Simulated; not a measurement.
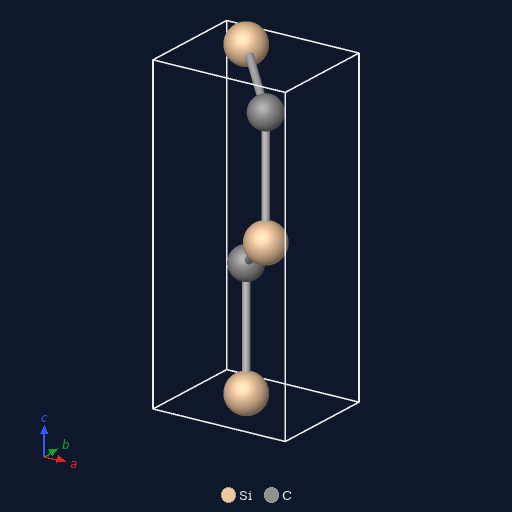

System: SiC, space group P6_3mc (No. 186) (cell built by us, not taken from a database). The picture shows the cell.

Input of the run:
```
crystal:
  lattice:
    - [3.0753562392, 0.0, 0.0]
    - [-1.5376781196, 2.6633366288, 0.0]
    - [0.0, 0.0, 5.2500324147]
  atoms:
    - { symbol: Si, position: [0.3333333333, 0.6666666667, 0.0007538755] }
    - { symbol: Si, position: [0.6666666667, 0.3333333333, 0.5007538755] }
    - { symbol: C, position: [0.3333333333, 0.6666666667, 0.3742461245] }
    - { symbol: C, position: [0.6666666667, 0.3333333333, 0.8742461245] }
kpoints:
  mp_grid: { grid: [9, 9, 4] }
hamiltonian:
  xc: r2scan
scf:
  occupations: { method: fixed }
dielectric: {}
```

Command:
```bash
dft run input.yaml --threads 2 --pin off --max-ram 29491MiB --backend cpu --events-out ev --progress --plain --runs-dir out
```

Calculation: Born effective charges by linear response at the zone centre, in units of the proton charge, Cartesian axes of the given cell; DFT, r2SCAN, plane waves, PAW. Level: r2SCAN, no spin polarisation.

```json
{"setting": "periodic directions", "value": "3"}
{"setting": "potentials", "value": "PAW"}
{"setting": "wave cutoff", "value": "500 eV"}
{"setting": "k mesh", "value": "9×9×4"}
```

Describe the result: the mean Born effective charge of each atom. The cases: Si 1; Si 2; C 1; C 2.

All are equal in size, 2.70 e, and the charges add up to 0.00 e. Si 1, Si 2, C 1 and C 2 are equally anisotropic; for Si 1: its diagonal components run from 2.64 to 2.83 e. The Born charge xx, in e, is 2.642 for Si 1, 2.642 for Si 2, −2.642 for C 1 and −2.642 for C 2. The Born charge zz, in e, is 2.825 for Si 1, 2.825 for Si 2, −2.825 for C 1 and −2.825 for C 2.

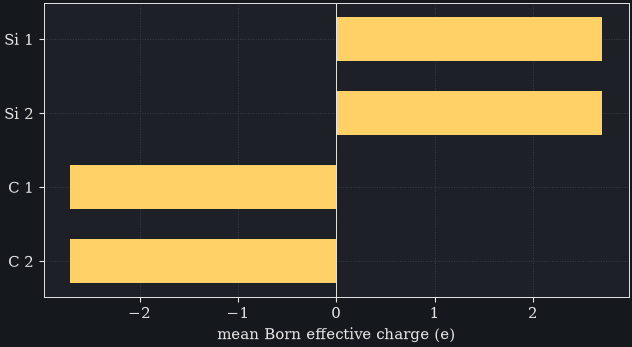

The run behind this (4 atoms in its input) took 46 s of wall time on 2 threads of AMD EPYC 7R13 (Zen 3), with a peak memory of 0.94 GiB. The host was shared with other jobs. The program was a development build.
